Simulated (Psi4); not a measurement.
# wB97X-V/cc-pVDZ run of C2H6S2 (1,2-ethanedithiol)

Aim: the energy change on altering one bond length of C2H6S2 (1,2-ethanedithiol) at wB97X-V/cc-pVDZ, from 2 runs. 

The results are computed with Psi4 1.11.

6 further runs of the same task are left out: 5 that didn't finish, 1 set aside as unsound or not needed. Runs told in other sessions of the task aren't counted.

**1. The molecule**

The species is C2H6S2 (10 atoms), meant as a singlet with charge 0. SMILES: `SCCS`. The coordinates come from a PBE0-D4/def2-TZVP relaxation. This is one conformer, not always the lowest.

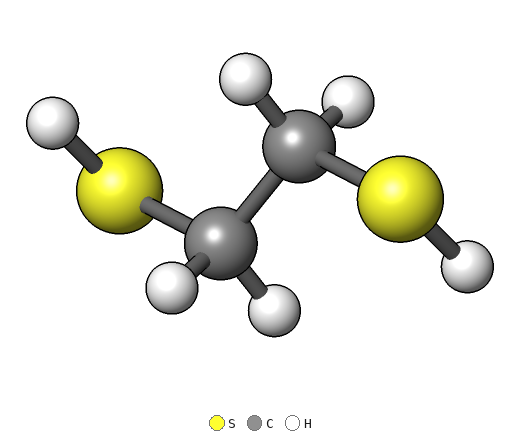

The structure, seen from a chosen angle (sulfur yellow, carbon grey, hydrogen white).

**2. The energy at wB97X-V/cc-pVDZ**

Input file c2h6s2_ase.py:

```python
import numpy as np
from ase.calculators.psi4 import Psi4
from ase import Atoms

atoms = Atoms(['S', 'C', 'C', 'S', 'H', 'H', 'H', 'H', 'H', 'H'], positions=[
    [1.845640, -1.009210, 0.713940],
    [0.362480, -0.615570, -0.250950],
    [-0.362480, 0.615570, 0.250950],
    [-1.845640, 1.009210, -0.713940],
    [2.563000, 0.065170, 0.347500],
    [-0.272900, -1.498880, -0.152200],
    [0.615020, -0.517720, -1.307180],
    [-0.615020, 0.517720, 1.307180],
    [0.272900, 1.498880, 0.152200],
    [-2.563000, -0.065170, -0.347500],
])
calc = Psi4(atoms=atoms, method='wb97x-v', basis='cc-pVDZ', memory='2200MB', num_threads=1, charge=0, multiplicity=1, label='psi4-calc', reference='rks')
calc.psi4.set_options({'puream': True, 'e_convergence': 1e-09, 'd_convergence': 1e-08, 'scf_type': 'pk', 'dft_radial_points': 99, 'dft_spherical_points': 590})
atoms.calc = calc

print(f'energy: {atoms.get_potential_energy():.6f} eV')
```

The run is started by

```bash
$ python c2h6s2_ase.py
```

psi4-calc.dat:

```text
[...]
  Running in c1 symmetry.
[...]
  Nuclear repulsion =  202.750623496784669
[...]
  Multiplicity = 1
[...]
  Nalpha       = 25
  Nbeta        = 25
[...]
    Number of basis functions: 94
[...]
   @RKS iter   1:  -875.96945548542897   -2.36799e-01   4.12985e-03 ADIIS/DIIS
[...]
   @RKS iter  11:  -876.06472018804936   -3.75167e-12   3.08872e-09 DIIS
[...]
    Orbital Energies [Eh]
    ---------------------
    Doubly Occupied:
       1A    -88.874545     2A    -88.874545     3A    -10.324159
       4A    -10.323994     5A     -8.042167     6A     -8.042152
       7A     -5.999227     8A     -5.999226     9A     -5.995107
      10A     -5.995106    11A     -5.987801    12A     -5.987800
      13A     -0.966093    14A     -0.891564    15A     -0.793432
      16A     -0.732966    17A     -0.607001    18A     -0.547636
      19A     -0.532531    20A     -0.511673    21A     -0.466088
      22A     -0.455667    23A     -0.418011    24A     -0.347293
      25A     -0.337942
[...]
  @RKS Final Energy:  -876.06472018804936
   => Energetics <=
    Nuclear Repulsion Energy =            202.7506234967846694
    One-Electron Energy =               -1609.3833789701029673
    Two-Electron Energy =                 577.8809860319322524
    DFT Exchange-Correlation Energy =     -47.5133528265515750
    Empirical Dispersion Energy =           0.0000000000000000
    VV10 Nonlocal Energy =                  0.2004020798883150
    Total Energy =                       -876.0647201880493640
[...]
 Multipole Moments:
 ------------------------------------------------------------------------------------
     Multipole            Electronic (a.u.)      Nuclear  (a.u.)        Total (a.u.)
 ------------------------------------------------------------------------------------
 L = 1.  Multiply by 2.5417464519 to convert [e a0] to [Debye]
 Dipole X            :          0.0000000            0.0000000            0.0000000
 Dipole Y            :         -0.0000000           -0.0000000           -0.0000000
 Dipole Z            :          0.0000000            0.0000000            0.0000000
 Magnitude           :                                                    0.0000000
[...]
```

On the terminal:

```text
energy: -23838.935283 eV
```

Wall time 5.7 min (1 thread of Intel Xeon Platinum 8259CL at 2.50GHz (Skylake/Cascade Lake), shared host); peak memory 1.3 GiB.

**3. The distorted shape**

Input file c2h6s2.xyz:

```xyz
10
C2H6S2
S      1.630417    -1.331547     0.823880
C      0.147257    -0.937907    -0.141010
C     -0.577703     0.293233     0.360890
S     -2.060863     0.686873    -0.604000
H      2.563000     0.065170     0.347500
H     -0.488123    -1.821217    -0.042260
H      0.399797    -0.840057    -1.197240
H     -0.830243     0.195383     1.417120
H      0.057677     1.176543     0.262140
H     -2.778223    -0.387507    -0.237560
```

Input file c2h6s2_ase.py:

```python
import numpy as np
from ase.calculators.psi4 import Psi4
from ase.io import read

a = read('c2h6s2.xyz')
calc = Psi4(atoms=a, method='wb97x-v', basis='cc-pVDZ', memory='2200MB', num_threads=1, charge=0, multiplicity=1, label='calc', reference='rks')
calc.psi4.set_options({'puream': True, 'e_convergence': 1e-09, 'd_convergence': 1e-08, 'scf_type': 'pk', 'dft_radial_points': 99, 'dft_spherical_points': 590})
a.calc = calc

print(f'energy: {a.get_potential_energy():.6f} eV')
```

The run is started by

```bash
$ python c2h6s2_ase.py
```

calc.dat:

```text
[...]
  Running in c1 symmetry.
[...]
  Nuclear repulsion =  201.002992186767017
[...]
  Multiplicity = 1
[...]
  Nalpha       = 25
  Nbeta        = 25
[...]
    Number of basis functions: 94
[...]
   @RKS iter   1:  -875.90887153945573   -3.68000e-01   4.33831e-03 DIIS/ADIIS
[...]
   @RKS iter  12:  -876.02288235754077   -5.11591e-12   5.55414e-09 DIIS
[...]
    Orbital Energies [Eh]
    ---------------------
    Doubly Occupied:
       1A    -88.896088     2A    -88.874812     3A    -10.325894
       4A    -10.324211     5A     -8.058229     6A     -8.042428
       7A     -6.016166     8A     -6.011844     9A     -6.003390
      10A     -5.999491    11A     -5.995376    12A     -5.988070
      13A     -0.964874    14A     -0.884884    15A     -0.781394
      16A     -0.725887    17A     -0.605484    18A     -0.543495
      19A     -0.522385    20A     -0.506971    21A     -0.463908
      22A     -0.440590    23A     -0.415361    24A     -0.347565
      25A     -0.338189
[...]
  @RKS Final Energy:  -876.02288235754077
   => Energetics <=
    Nuclear Repulsion Energy =            201.0029921867670168
    One-Electron Energy =               -1605.8043034490378886
    Two-Electron Energy =                 576.0181884480427925
    DFT Exchange-Correlation Energy =     -47.4400024126329001
    Empirical Dispersion Energy =           0.0000000000000000
    VV10 Nonlocal Energy =                  0.2002428693202383
    Total Energy =                       -876.0228823575407660
[...]
 Multipole Moments:
 ------------------------------------------------------------------------------------
     Multipole            Electronic (a.u.)      Nuclear  (a.u.)        Total (a.u.)
 ------------------------------------------------------------------------------------
 L = 1.  Multiply by 2.5417464519 to convert [e a0] to [Debye]
 Dipole X            :         -0.2573120            0.1886626           -0.0686494
 Dipole Y            :         -0.3428060            0.2825578           -0.0602483
 Dipole Z            :          0.1042825           -0.0963724            0.0079100
 Magnitude           :                                                    0.0916797
[...]
```

The script printed:

```text
energy: -23837.796818 eV
```

It took 6.8 min on 1 thread of Intel Xeon Platinum 8259CL at 2.50GHz (Skylake/Cascade Lake), shared host; peak memory 1.3 GiB.

**4. Outcome**

Level: wB97X-V/cc-pVDZ.

| quantity | value |
| --- | --- |
| first shape: total energy | -876.06472 Eh |
| first shape: dipole moment | 0.00 D |
| first shape: HOMO energy | -9.20 eV |
| first shape: LUMO energy | 2.77 eV |
| first shape: HOMO–LUMO gap | 11.97 eV |
| distorted shape: total energy | -876.02288 Eh |
| distorted shape: dipole moment | 0.23 D |
| distorted shape: HOMO energy | -9.20 eV |
| distorted shape: LUMO energy | 0.78 eV |
| distorted shape: HOMO–LUMO gap | 9.98 eV |
| energy change with the S1–H5 bond stretched from 1.343 to 1.746 Å | 1.138 eV |

In words: With the S1–H5 bond stretched from 1.343 to 1.746 Å the energy rises by 1.14 eV (110 kJ/mol). The first shape isn't relaxed at this level, so the change isn't measured from a minimum.
